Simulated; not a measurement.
**C$_{2}$H$_{8}$OSi$_{2}$: density, localisation and related maps**

```yaml
atoms:
  - { symbol: Si, position_ang: [-1.1246, -1.9216, 0.8146] }
  - { symbol: C, position_ang: [0.5534, -1.0973, 0.9732] }
  - { symbol: C, position_ang: [0.8728, 0.0497, 0.3358] }
  - { symbol: O, position_ang: [-0.0157, 0.6913, -0.4744] }
  - { symbol: Si, position_ang: [0.2801, 2.1375, -1.3217] }
  - { symbol: H, position_ang: [-2.2387, -1.0275, 1.2938] }
  - { symbol: H, position_ang: [-1.4299, -2.3085, -0.6091] }
  - { symbol: H, position_ang: [-1.1308, -3.1715, 1.6535] }
  - { symbol: H, position_ang: [1.3399, -1.5396, 1.6059] }
  - { symbol: H, position_ang: [1.8688, 0.5285, 0.4366] }
  - { symbol: H, position_ang: [0.6086, 3.2462, -0.3595] }
  - { symbol: H, position_ang: [1.4268, 1.9547, -2.2782] }
  - { symbol: H, position_ang: [-0.9902, 2.4233, -2.0557] }
```

The calculation used RKS PBE/def2-SVP.

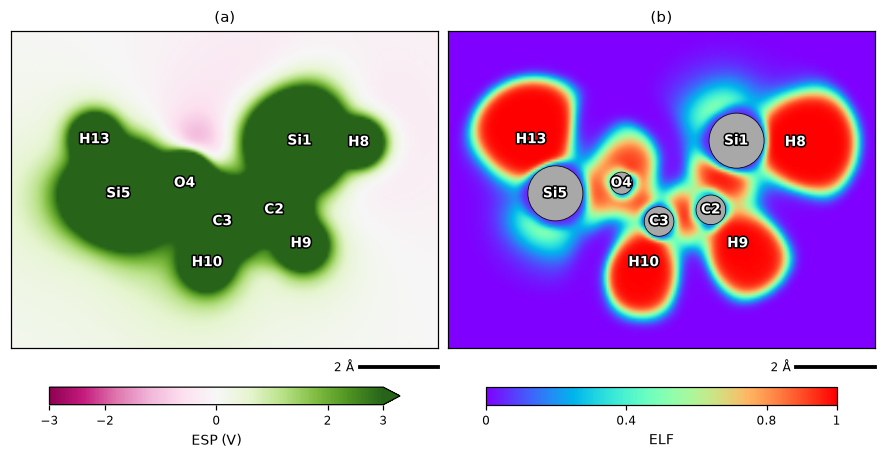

Figure 1. (a) electrostatic potential; (b) ELF on the plane of atoms C3, C2 and H9. Grey discs cover the atomic cores in the ELF map.

### What do the fields say about this system?

The section cuts through Si, C, O and H sites.
C–C (1.35 Å): the ELF peaks at about 0.90 between the atoms, as expected for a covalent bond.
C–O (1.36 Å): the ELF peaks at about 0.90 between the atoms (a polar covalent bond).
Si–O (1.70 Å): the ELF peaks at about 0.85 between the atoms: a shared but strongly polarised pair.
C–Si (1.88 Å): the ELF peaks at about 0.95 between the atoms; localised, covalent bonding.
C–H (1.10 Å): the ELF climbs to about 1 towards the hydrogen, as it does in any bond to H; an ordinary covalent bond to hydrogen.
The ELF also peaks beside O4, away from the bonds: lone-pair regions.
In this plane, outside the dense part of the molecule, the potential is most negative (−1.1 V) near O4.

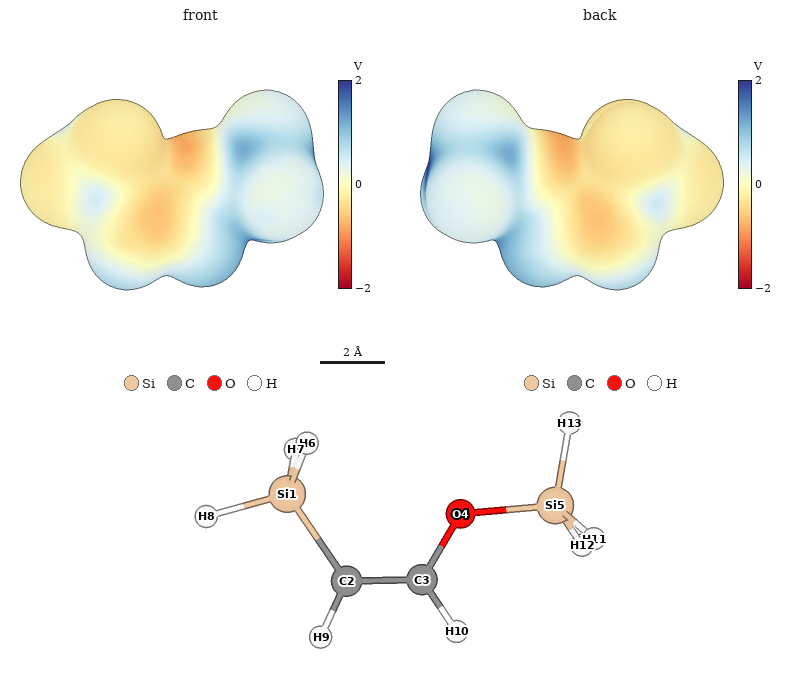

Figure 2. The electrostatic potential painted on the density surface at 0.002 e/bohr³, seen from the front and from behind; the colour scale runs from red (negative) to blue (positive). The bare structure is drawn below in the same view.

### Where is the surface potential most negative and most positive?

The most negative region (about −0.8 V) lies over O4, the most positive (about +1.7 V) over Si5.

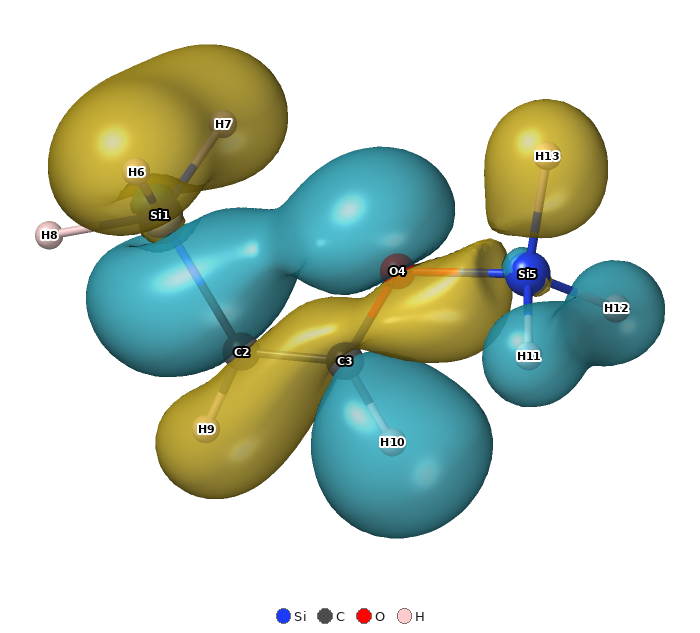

Figure 3. The HOMO−1 at ±0.06 Å⁻³ᐟ² (yellow and cyan are the two phases), seen at a tilt.

### What is the character of this orbital?

By Hirshfeld shares it lies mainly on O4 (about 25 %), C2 (about 20 %), Si1 (about 15 %), C3 (about 10 %) and H10 (about 10 %). Its energy is −7.58 eV.

Run time: the PBE/def2-SVP relaxation behind this (13 atoms in its input) took 18 s on 2 threads of Arm Neoverse V2, with a peak memory of 0.16 GiB. The command was `dft run input.yaml --threads 2 --pin off --max-ram 3072MiB --backend cpu --events-out ev --progress --plain --runs-dir out`. The host was shared with other jobs. The program was a development build.
